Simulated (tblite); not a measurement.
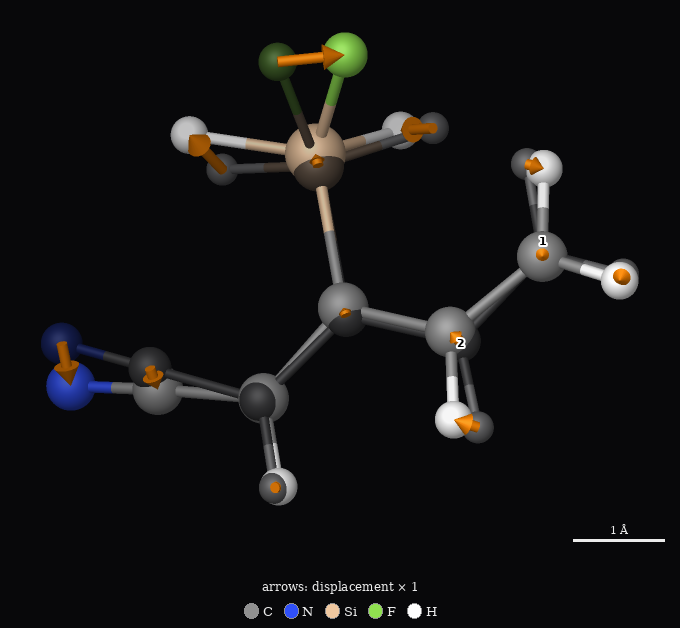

A relaxation of C5H6FNSi. The starting structure is drawn faded, the final one solid; orange arrows show the displacements, at their true length. The two geometries are superimposed by the best rigid fit.

Style: ball-and-stick. Shown at a tilt.

Computed with GFN2-xTB geometry optimisation, gas phase in tblite 0.8.0. 

**What happened in the run?**

The atom that moves furthest after the best rigid fit is an H atom (0.84 Å). Largest moves by element: H 0.84 Å, F 0.75 Å, N 0.52 Å, C 0.29 Å, Si 0.15 Å. Among the contacts that change: F–Si 1.673 → 1.613 Å, C–C 1.455 → 1.401 Å, C–Si 1.849 → 1.899 Å, H–Si 1.484 → 1.449 Å. Among the angles between lasting bonds that change: C–C–H 122.0° → 114.2°, C–C–H 122.1° → 115.7°, C–Si–F 113.1° → 107.1°. Groups turn about C–Si by about 35°. Over 112 geometry steps the energy falls by 11.0 kcal/mol.

Timing: the GFN2-xTB geometry optimisation behind this (14 atoms in its input) took 1.1 s (wall time) on one thread of Arm Neoverse N1, with a peak memory of 0.18 GiB. The host was shared with other jobs.
